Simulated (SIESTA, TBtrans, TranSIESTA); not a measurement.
# 5 layers of CaO(001) between Li(100) leads: electron transport, part 5 of 6

How does 5 layers of CaO(001) between Li(100) leads carry current as the voltage rises? The current runs along the third cell vector; the first and last atoms are layers of the leads.

SIESTA 5.4.2, TranSIESTA 5.4.2 and TBtrans 5.4.2; LDA, numerical atomic orbitals (SZP), PseudoDojo norm-conserving files converted to PSML; Green functions with half-infinite leads (the session's first sound run).

So far, transmission at the Fermi level: step 4 (T(E) at 0 V) 0.00118; step 6 (bias 0.1 V) 0.00118. Also open channels of the lead: step 4 1.23.

**7. Self-consistent junction under bias, case first run, bias 0.2 V**

This step: LDA, numerical atomic orbitals (SZP), PseudoDojo norm-conserving files converted to PSML; open system by non-equilibrium Green functions (TranSIESTA 5.4.2).

The bias moves on to 0.2 V from the last converged density.

Input file DEV.fdf:

```
SystemLabel DEV
NumberOfAtoms 23
NumberOfSpecies 3
%block ChemicalSpeciesLabel
  1 3 Li
  2 8 O
  3 20 Ca
%endblock ChemicalSpeciesLabel
LatticeConstant 1.0 Ang
%block LatticeVectors
  3.440000 0.000000 0.000000
  0.000000 3.440000 0.000000
  0.000000 0.000000 34.320000
%endblock LatticeVectors
AtomicCoordinatesFormat Ang
%block AtomicCoordinatesAndAtomicSpecies
  0.000000 0.000000 0.860000 1
  1.720000 1.720000 2.580000 1
  0.000000 0.000000 4.300000 1
  1.720000 1.720000 6.020000 1
  0.000000 0.000000 7.740000 1
  1.720000 1.720000 9.460000 1
  1.720000 1.720000 11.460000 2
  0.000000 0.000000 11.460000 3
  0.000000 0.000000 13.880000 2
  1.720000 1.720000 13.880000 3
  1.720000 1.720000 16.300000 2
  0.000000 0.000000 16.300000 3
  0.000000 0.000000 18.720000 2
  1.720000 1.720000 18.720000 3
  1.720000 1.720000 21.140000 2
  0.000000 0.000000 21.140000 3
  1.720000 1.720000 23.140000 1
  0.000000 0.000000 24.860000 1
  1.720000 1.720000 26.580000 1
  0.000000 0.000000 28.300000 1
  1.720000 1.720000 30.020000 1
  0.000000 0.000000 31.740000 1
  1.720000 1.720000 33.460000 1
%endblock AtomicCoordinatesAndAtomicSpecies
XC.Functional LDA
XC.Authors PW92
PAO.BasisSize SZP
PAO.EnergyShift 0.01 Ry
PAO.SplitNorm 0.15
Mesh.Cutoff 300 Ry
ElectronicTemperature 300 K
Spin non-polarized
MaxSCFIterations 120
SCF.MustConverge true
SCF.DM.Tolerance 0.002
SCF.H.Tolerance 0.03 eV
TS.SCF.DM.Tolerance 0.0001
TS.SCF.H.Tolerance 3.675e-04 Ry
SCF.Mixer.Method Pulay
SCF.Mixer.Weight 0.05
SCF.Mixer.History 4
WriteMullikenPop 1
PAO.Polarization.NonPerturbative true
%block kgrid.MonkhorstPack
  8 0 0 0.0
  0 8 0 0.0
  0 0 2 0.0
%endblock kgrid.MonkhorstPack
%block TS.Elecs
  Left
  Right
%endblock TS.Elecs
%block TS.Elec.Left
  HS ELEC.TSHS
  DM-init bulk
  chemical-potential Left
  semi-inf-direction -A3
  electrode-position 1
  bulk true
  Eta 0.0001 eV
  Out-of-core true
  tbt.Out-of-core false
%endblock TS.Elec.Left
%block TS.Elec.Right
  HS ELEC.TSHS
  DM-init bulk
  chemical-potential Right
  semi-inf-direction +A3
  electrode-position end -1
  bulk true
  Eta 0.0001 eV
  Out-of-core true
  tbt.Out-of-core false
%endblock TS.Elec.Right
%block TS.ChemPots
  Left
  Right
%endblock TS.ChemPots
%block TS.ChemPot.Left
  mu V/2
  contour.eq
    begin
      C-Left
      T-Left
    end
%endblock TS.ChemPot.Left
%block TS.Contour.C-Left
  part circle
  from -70.0 eV + V/2 to -10 kT + V/2
  points 40
  method g-legendre
%endblock TS.Contour.C-Left
%block TS.Contour.T-Left
  part tail
  from prev to inf
  points 10
  method g-fermi
%endblock TS.Contour.T-Left
%block TS.ChemPot.Right
  mu -V/2
  contour.eq
    begin
      C-Right
      T-Right
    end
%endblock TS.ChemPot.Right
%block TS.Contour.C-Right
  part circle
  from -70.0 eV - V/2 to -10 kT - V/2
  points 40
  method g-legendre
%endblock TS.Contour.C-Right
%block TS.Contour.T-Right
  part tail
  from prev to inf
  points 10
  method g-fermi
%endblock TS.Contour.T-Right
TS.Elecs.Neglect.Principal true
TS.Contours.Eq.Pole 2.5 eV
%block TS.Contours.nEq
  neq
%endblock TS.Contours.nEq
%block TS.Contour.nEq.neq
  part line
  from -|V|/2 - 5 kT to |V|/2 + 5 kT
  delta 0.02 eV
  method mid-rule
%endblock TS.Contour.nEq.neq
Diag.ParallelOverK true
SaveElectrostaticPotential true
DM.UseSaveDM true
SolutionMethod transiesta
TS.Voltage 0.2 eV
TS.SCF.dQ.Converge false
TS.Contours.nEq.Eta 0.005 eV
```

Run with:

```
> OMP_NUM_THREADS=1 mpirun -n 4 siesta DEV.fdf > main.scf0.2.out
```

Log:

```text
[...]
initatomlists: Number of atoms, orbitals, and projectors:     23   150   259
siesta: k-grid: Number of k-points = 77
ts: Voltage                                         =    0.2000 Volts
Attempting to read DM, EDM from TSDE file... Succeeded...
InitMesh: MESH = 36 x 36 x 360 = 466560
[...]
iscf     Eharris(eV)        E_KS(eV)     FreeEng(eV)     dDmax    Ef(eV) dHmax(eV)
[...]
ts-scf:   44   -10158.278488   -10158.261957   -10158.261957  0.000295 -6.253730  0.008274
ts-q:    94.473    11.410     0.520    11.410     0.598  0.144E-02
[...]
ts-scf:   46   -10158.261495   -10158.258303   -10158.258303  0.000060 -6.253730  0.005794
ts-q:    94.473    11.410     0.520    11.410     0.598  0.180E-02
ts-scf:   47   -10158.262878   -10158.260534   -10158.260534  0.000045 -6.253730  0.002374
[...]
SCF Convergence by DM+H criterion
max |DM_out - DM_in|         :     0.0000447023
max |H_out - H_in|      (eV) :     0.0023736388
     Q(TS) - Q(dev)          :     0.0018037227
SCF cycle converged after 47 iterations
Total charge                  [Q]  :    119.00180
Excess charge                [dQ]  :  1.80372E-03
siesta:         Total =  -10024.404916
siesta:         Fermi =      -6.253730
Job completed
```

The job ended after 2.8 min (4 MPI ranks of Arm Neoverse V1, shared host; peak memory 0.91 GiB).

Electrostatic, planar mean. The potential energy less that at 0 V, bias 0.2 V by z:

| z (Å) | potential energy less that at 0 V, bias 0.2 V (eV) |
| --- | --- |
| 0.0 | 0.1000 |
| 2.5 | 0.0999 |
| 5.0 | 0.0998 |
| 7.5 | 0.100 |
| 10.0 | 0.0969 |
| 12.5 | 0.0653 |
| 15.0 | 0.0241 |
| 17.5 | -0.0191 |
| 20.0 | -0.0618 |
| 22.5 | -0.0965 |
| 25.0 | -0.0996 |
| 27.5 | -0.101 |
| 30.0 | -0.101 |
| 32.5 | -0.101 |

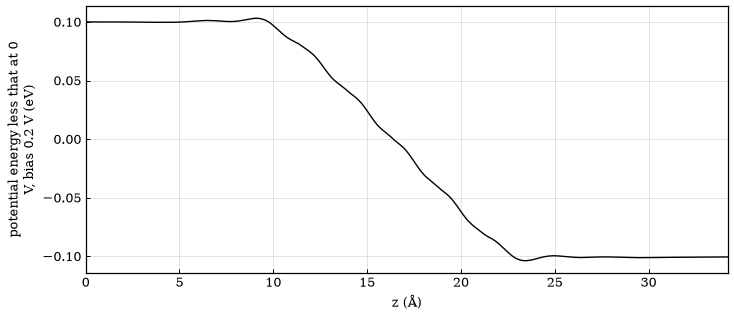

Potential energy less that at 0 V, bias 0.2 V against z.

The open region is not held to a fixed charge; it ends 0.0018 electron over neutrality, which is small. Between means over 1.5 Å inside either lead (below z = 9.5 and above 24.9 Å) the potential energy changes by 101 % of the bias.

**8. Transmission and current under bias, case first run, bias 0.2 V**

This step: LDA, numerical atomic orbitals (SZP), PseudoDojo norm-conserving files converted to PSML; open system by non-equilibrium Green functions (TBtrans 5.4.2).

Input file TBT.fdf:

```
TS.Voltage 0.2 eV
%block TBT.k
  14 0 0 0.0
  0 14 0 0.0
  0 0 1 0.0
%endblock TBT.k
%block TBT.Contour.line
  from -1.02 eV to 1.02 eV
  delta 0.04 eV
  method mid-rule
%endblock TBT.Contour.line
TBT.T.Bulk true
TBT.DOS.Gf true
TBT.T.Eig 0
TBT.Elecs.Eta 0.0001 eV
%include DEV.fdf
```

Run with:

```
> OMP_NUM_THREADS=1 mpirun -n 4 tbtrans TBT.fdf > main.tbt0.2.out
```

Log:

```text
[set-up: chosen lines alone; mixer, timer, moment and ruler lines and repeats of a warning are left out throughout]
                           *  WELCOME TO TBtrans  *
reinit: Reading from file TBT.fdf
reinit: System Label: DEV
tbt: Number of transport k-points = 100
tbt: Electronic temperature (reference)             =  300.0000 K
tbt: Voltage                                        =    0.2000 Volts
tbt:           >> Electrodes <<
tbt: >> Left
tbt:   Chemical shift                               =    0.100000 eV
[...]
Overlap          :  S(19,1964)|@R=2 = -0.951E-05
 Right principal cell is extending out with 64 elements:
    Atom 1 connects with atom 4
    Orbital 4 connects with orbital 19
    Hamiltonian value: |H(4,2959)|@R=-2 =  0.282E-02 eV
    Overlap          :  S(4,2959)|@R=-2 = -0.951E-05
Region (15): [A]-device
  [ 5 -- 19 ]
  [ 1 -- 4 ]
  [ 20 -- 23 ]
  [ 16 -- 19 ]
Region (3): [TRI] device region
tbt: [memory] sum of electrode and sparse: 2.169 MB
tbt: Estimated file size of DEV.TBT.nc: 2.984 MB
[...]
Currents (ensure entire Fermi function window):
Left -> Right, V [V] / I [A]: 0.200000     V / 0.942142E-08 A
Left -> Right, V [V] / P [W]: 0.200000     V / -.809315E-09 W
```

Run time: 5.6 s. Hardware: 4 MPI ranks; peak memory 0.18 GiB.

One spin; bias 0.2 V. Table of transmission by energy, zero at the mean Fermi level:

```
energy (eV)  transmission
     -1.000        3.1e-4
     -0.800        3.5e-4
     -0.600        4.2e-4
     -0.400        5.4e-4
     -0.200        7.6e-4
      0.000       0.00118
      0.200       0.00209
      0.400       0.00438
      0.600        0.0108
      0.800        0.0259
      1.000        0.0440
```

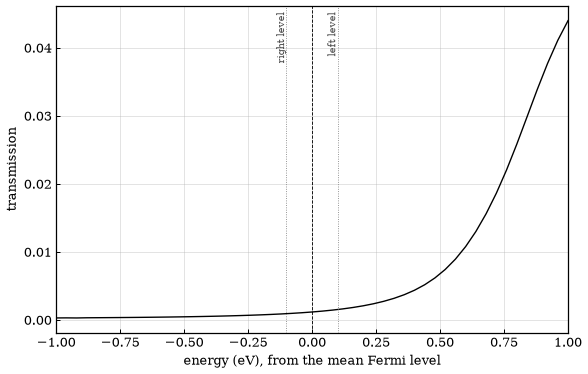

Transmission, plotted against energy.

The current is 18.8 nA for both spins, so I/V is 0.00122 G0. TBtrans prints one spin, half of that. By hand: Landauer's sum over the window from -0.1 to 0.1 eV: T at five even points is 9.4e-4, 0.00105, 0.00118, 0.00135, 0.00155, Simpson's rule gives a mean of 0.00120, and I ≈ 77.48 µS × 0.00120 × 0.2 V = 18.7 nA, with sharp Fermi edges.

**9. Self-consistent junction under bias, case first run, bias 0.4 V**

This step: LDA, numerical atomic orbitals (SZP), PseudoDojo norm-conserving files converted to PSML; open system by non-equilibrium Green functions (TranSIESTA 5.4.2).

The bias moves on to 0.4 V from the last converged density.

Changes to DEV.fdf since step 7:

```diff
@@ -149,3 +149,3 @@
 SolutionMethod transiesta
-TS.Voltage 0.2 eV
+TS.Voltage 0.4 eV
 TS.SCF.dQ.Converge false
```

Run with:

```
> OMP_NUM_THREADS=1 mpirun -n 4 siesta DEV.fdf > main.scf0.4.out
```

Log:

```text
[...]
initatomlists: Number of atoms, orbitals, and projectors:     23   150   259
siesta: k-grid: Number of k-points = 77
ts: Voltage                                         =    0.4000 Volts
Attempting to read DM, EDM from TSDE file... Succeeded...
InitMesh: MESH = 36 x 36 x 360 = 466560
[...]
iscf     Eharris(eV)        E_KS(eV)     FreeEng(eV)     dDmax    Ef(eV) dHmax(eV)
[...]
ts-scf:   41   -10158.261634   -10158.265444   -10158.265444  0.000037 -6.253730  0.005999
ts-q:    94.474    11.410     0.520    11.410     0.598  0.223E-02
[...]
ts-scf:   43   -10158.265824   -10158.265388   -10158.265388  0.000100 -6.253730  0.006722
ts-q:    94.474    11.410     0.520    11.410     0.598  0.215E-02
ts-scf:   44   -10158.262342   -10158.263827   -10158.263827  0.000098 -6.253730  0.004032
[...]
SCF Convergence by DM+H criterion
max |DM_out - DM_in|         :     0.0000979809
max |H_out - H_in|      (eV) :     0.0040322800
     Q(TS) - Q(dev)          :     0.0021532688
SCF cycle converged after 44 iterations
Total charge                  [Q]  :    119.00215
Excess charge                [dQ]  :  2.15327E-03
siesta:         Total =  -10024.408210
siesta:         Fermi =      -6.253730
Job completed
```

Elapsed: 2.8 min, on 4 MPI ranks; peak memory 0.91 GiB.

Electrostatic, planar mean. The potential energy less that at 0 V, bias 0.4 V by z:

| z (Å) | potential energy less that at 0 V, bias 0.4 V (eV) |
| --- | --- |
| 0.0 | 0.200 |
| 2.5 | 0.201 |
| 5.0 | 0.203 |
| 7.5 | 0.200 |
| 10.0 | 0.195 |
| 12.5 | 0.129 |
| 15.0 | 0.0460 |
| 17.5 | -0.0401 |
| 20.0 | -0.125 |
| 22.5 | -0.193 |
| 25.0 | -0.200 |
| 27.5 | -0.200 |
| 30.0 | -0.201 |
| 32.5 | -0.201 |

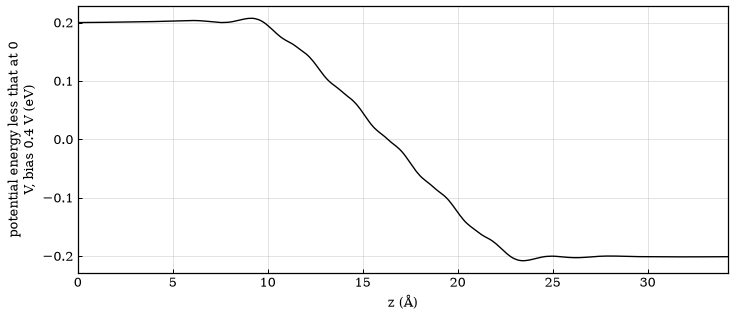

Potential energy less that at 0 V, bias 0.4 V against z.

The open region is not held to a fixed charge; it ends 0.0022 electron over neutrality, which is small. Between means over 1.5 Å inside either lead (below z = 9.5 and above 24.9 Å) the potential energy changes by 102 % of the bias.

**10. Transmission and current under bias, case first run, bias 0.4 V**

This step: LDA, numerical atomic orbitals (SZP), PseudoDojo norm-conserving files converted to PSML; open system by non-equilibrium Green functions (TBtrans 5.4.2).

Changes to TBT.fdf since step 8:

```diff
@@ -1,2 +1,2 @@
-TS.Voltage 0.2 eV
+TS.Voltage 0.4 eV
 %block TBT.k
```

Run with:

```
> OMP_NUM_THREADS=1 mpirun -n 4 tbtrans TBT.fdf > main.tbt0.4.out
```

Log:

```text
[set-up: chosen lines alone; mixer, timer, moment and ruler lines and repeats of a warning are left out throughout]
                           *  WELCOME TO TBtrans  *
reinit: Reading from file TBT.fdf
reinit: System Label: DEV
tbt: Number of transport k-points = 100
tbt: Electronic temperature (reference)             =  300.0000 K
tbt: Voltage                                        =    0.4000 Volts
tbt:           >> Electrodes <<
tbt: >> Left
tbt:   Chemical shift                               =    0.200000 eV
[...]
Overlap          :  S(19,1964)|@R=2 = -0.951E-05
 Right principal cell is extending out with 64 elements:
    Atom 1 connects with atom 4
    Orbital 4 connects with orbital 19
    Hamiltonian value: |H(4,2959)|@R=-2 =  0.282E-02 eV
    Overlap          :  S(4,2959)|@R=-2 = -0.951E-05
Region (15): [A]-device
  [ 5 -- 19 ]
  [ 1 -- 4 ]
  [ 20 -- 23 ]
  [ 16 -- 19 ]
Region (3): [TRI] device region
tbt: [memory] sum of electrode and sparse: 2.169 MB
tbt: Estimated file size of DEV.TBT.nc: 2.984 MB
[...]
Currents (ensure entire Fermi function window):
Left -> Right, V [V] / I [A]: 0.400000     V / 0.199640E-07 A
Left -> Right, V [V] / P [W]: 0.400000     V / -.319704E-08 W
```

The job ended after 5.6 s (4 MPI ranks; peak memory 0.19 GiB).

One spin; bias 0.4 V. Transmission against energy, zero at the mean Fermi level:

| energy (eV) | transmission |
| --- | --- |
| -1.000 | 3.1e-4 |
| -0.880 | 3.3e-4 |
| -0.760 | 3.6e-4 |
| -0.640 | 4.0e-4 |
| -0.520 | 4.7e-4 |
| -0.400 | 5.5e-4 |
| -0.280 | 6.6e-4 |
| -0.160 | 8.3e-4 |
| -0.040 | 0.00108 |
| 0.000 | 0.00119 |
| 0.040 | 0.00132 |
| 0.160 | 0.00186 |
| 0.280 | 0.00278 |
| 0.400 | 0.00441 |
| 0.520 | 0.00746 |
| 0.640 | 0.0130 |
| 0.760 | 0.0219 |
| 0.880 | 0.0335 |
| 1.000 | 0.0433 |

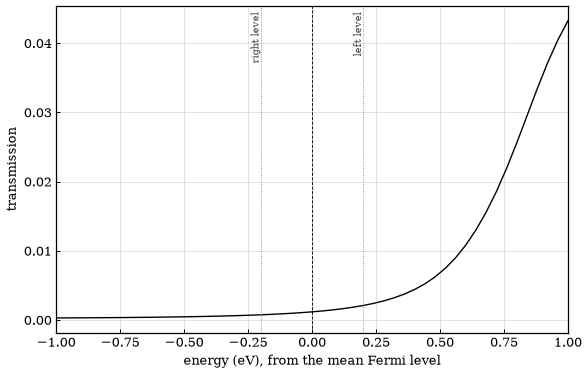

Transmission against energy.

The current is 39.9 nA for both spins, so I/V is 0.00129 G0. TBtrans prints one spin, half of that.

**11. Transmission and current under bias, case first run, bias 0.7 V**

The self-consistent run for this step, of the same form as before, is left out; it ended after 31 cycles with 0.0020 electron out of balance.

Changes to TBT.fdf since step 10:

```diff
@@ -1,2 +1,2 @@
-TS.Voltage 0.4 eV
+TS.Voltage 0.7 eV
 %block TBT.k
```

Run with:

```
> OMP_NUM_THREADS=1 mpirun -n 4 tbtrans TBT.fdf > main.tbt0.7.out
```

Log:

```text
[set-up: chosen lines alone; mixer, timer, moment and ruler lines and repeats of a warning are left out throughout]
                           *  WELCOME TO TBtrans  *
reinit: Reading from file TBT.fdf
reinit: System Label: DEV
tbt: Number of transport k-points = 100
tbt: Electronic temperature (reference)             =  300.0000 K
tbt: Voltage                                        =    0.7000 Volts
tbt:           >> Electrodes <<
tbt: >> Left
tbt:   Chemical shift                               =    0.350000 eV
[...]
Overlap          :  S(19,1964)|@R=2 = -0.951E-05
 Right principal cell is extending out with 64 elements:
    Atom 1 connects with atom 4
    Orbital 4 connects with orbital 19
    Hamiltonian value: |H(4,2959)|@R=-2 =  0.282E-02 eV
    Overlap          :  S(4,2959)|@R=-2 = -0.951E-05
Region (15): [A]-device
  [ 5 -- 19 ]
  [ 1 -- 4 ]
  [ 20 -- 23 ]
  [ 16 -- 19 ]
Region (3): [TRI] device region
tbt: [memory] sum of electrode and sparse: 2.169 MB
tbt: Estimated file size of DEV.TBT.nc: 2.984 MB
[...]
Currents (ensure entire Fermi function window):
Left -> Right, V [V] / I [A]: 0.700000     V / 0.409511E-07 A
Left -> Right, V [V] / P [W]: 0.700000     V / -.975307E-08 W
```

Wall time 5.8 s (4 MPI ranks); peak memory 0.19 GiB.

One spin; bias 0.7 V. Transmission against energy, zero at the mean Fermi level:

| energy (eV) | transmission |
| --- | --- |
| -1.000 | 3.1e-4 |
| -0.880 | 3.3e-4 |
| -0.760 | 3.6e-4 |
| -0.640 | 4.1e-4 |
| -0.520 | 4.7e-4 |
| -0.400 | 5.5e-4 |
| -0.280 | 6.7e-4 |
| -0.160 | 8.4e-4 |
| -0.040 | 0.00110 |
| 0.000 | 0.00121 |
| 0.040 | 0.00134 |
| 0.160 | 0.00189 |
| 0.280 | 0.00282 |
| 0.400 | 0.00447 |
| 0.520 | 0.00752 |
| 0.640 | 0.0130 |
| 0.760 | 0.0215 |
| 0.880 | 0.0324 |
| 1.000 | 0.0415 |

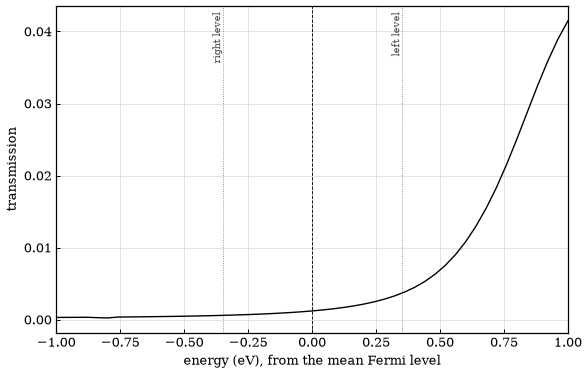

Transmission against energy.

The current is 81.9 nA for both spins, so I/V is 0.00151 G0. TBtrans prints one spin, half of that. By hand: Landauer's sum over the window from -0.35 to 0.35 eV: T at five even points is 6.0e-4, 8.2e-4, 0.00121, 0.00199, 0.00367, Simpson's rule gives a mean of 0.00149, and I ≈ 77.48 µS × 0.00149 × 0.7 V = 81.0 nA, with sharp Fermi edges.

**12. The I-V curve, case first run**

This step: LDA, numerical atomic orbitals (SZP), PseudoDojo norm-conserving files converted to PSML; open system by non-equilibrium Green functions (SIESTA post-processed).

The currents of all voltages are gathered, beside the estimate that a fixed zero-bias T(E) would give.

Table of current through one cell, both spins by bias:

```csv
bias (V),self-consistent (nA),from the zero-bias transmission (nA)
0.000,0,0
0.100,9.28,9.27
0.200,18.8,18.8
0.400,39.9,39.4
0.700,81.9,79.7
```

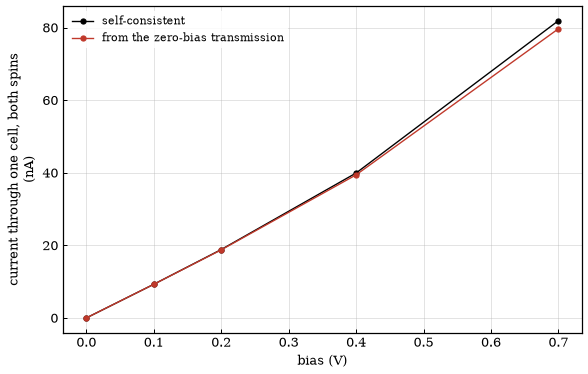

Current through one cell, both spins, plotted against bias.

**13. The open system under bias, case bias reversed, bias -0.1 V**

This step: LDA, numerical atomic orbitals (SZP), PseudoDojo norm-conserving files converted to PSML; open system by non-equilibrium Green functions (TranSIESTA 5.4.2).

The bias is reversed, starting again from a zero-bias density: -0.1 V.

Changes to DEV.fdf since step 9:

```diff
@@ -149,3 +149,3 @@
 SolutionMethod transiesta
-TS.Voltage 0.4 eV
+TS.Voltage -0.1 eV
 TS.SCF.dQ.Converge false
```

Run with:

```
> OMP_NUM_THREADS=1 mpirun -n 4 siesta DEV.fdf > reverse.scf-0.1.out
```

Log:

```text
[...]
initatomlists: Number of atoms, orbitals, and projectors:     23   150   259
siesta: k-grid: Number of k-points = 77
ts: Voltage                                         =   -0.1000 Volts
Attempting to read DM, EDM from TSDE file... Succeeded...
InitMesh: MESH = 36 x 36 x 360 = 466560
[...]
iscf     Eharris(eV)        E_KS(eV)     FreeEng(eV)     dDmax    Ef(eV) dHmax(eV)
[...]
ts-scf:    9   -10158.237807   -10158.243942   -10158.243942  0.000080 -6.253730  0.042163
ts-q:    94.472    11.410     0.520    11.410     0.598  0.139E-02
[...]
ts-scf:   11   -10158.266562   -10158.262592   -10158.262592  0.000039 -6.253730  0.011653
ts-q:    94.472    11.410     0.521    11.410     0.598  0.181E-02
ts-scf:   12   -10158.262667   -10158.262617   -10158.262617  0.000052 -6.253730  0.003592
[...]
SCF Convergence by DM+H criterion
max |DM_out - DM_in|         :     0.0000515852
max |H_out - H_in|      (eV) :     0.0035924062
     Q(TS) - Q(dev)          :     0.0018148293
SCF cycle converged after 12 iterations
Total charge                  [Q]  :    119.00181
Excess charge                [dQ]  :  1.81483E-03
siesta:         Total =  -10024.407000
siesta:         Fermi =      -6.253730
Job completed
```

Wall time 49 s (4 MPI ranks); peak memory 0.91 GiB.

Electrostatic, planar mean. Potential energy less that at 0 V, bias -0.1 V against z:

```csv
z (Å),"potential energy less that at 0 V, bias -0.1 V (eV)"
0.0,-0.0500
2.5,-0.0512
5.0,-0.0528
7.5,-0.0521
10.0,-0.0511
12.5,-0.0329
15.0,-0.0106
17.5,0.0118
20.0,0.0334
22.5,0.0504
25.0,0.0518
27.5,0.0526
30.0,0.0516
32.5,0.0510
```

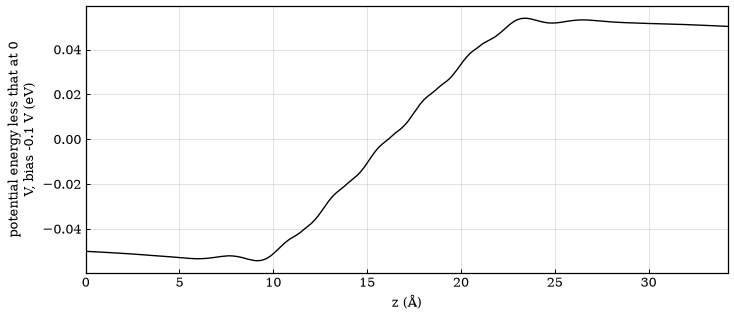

Potential energy less that at 0 V, bias -0.1 V against z.

The open region is not held to a fixed charge; it ends 0.0018 electron over neutrality, which is small.

(Continued in part 6 of 6.)

[Logs are printed without paths, hosts, clocks, repeated set-up lines and the standing remarks that a program may print on its own settings, such as how far it seeks lower states.]

[Hosts, paths, dates, database ids (printed as entryN), source tags and the programs' standing remarks are cut or masked in the printed files.]

[The hand estimate by Mott's formula is printed only where it lies within 25 % of the full integral.]
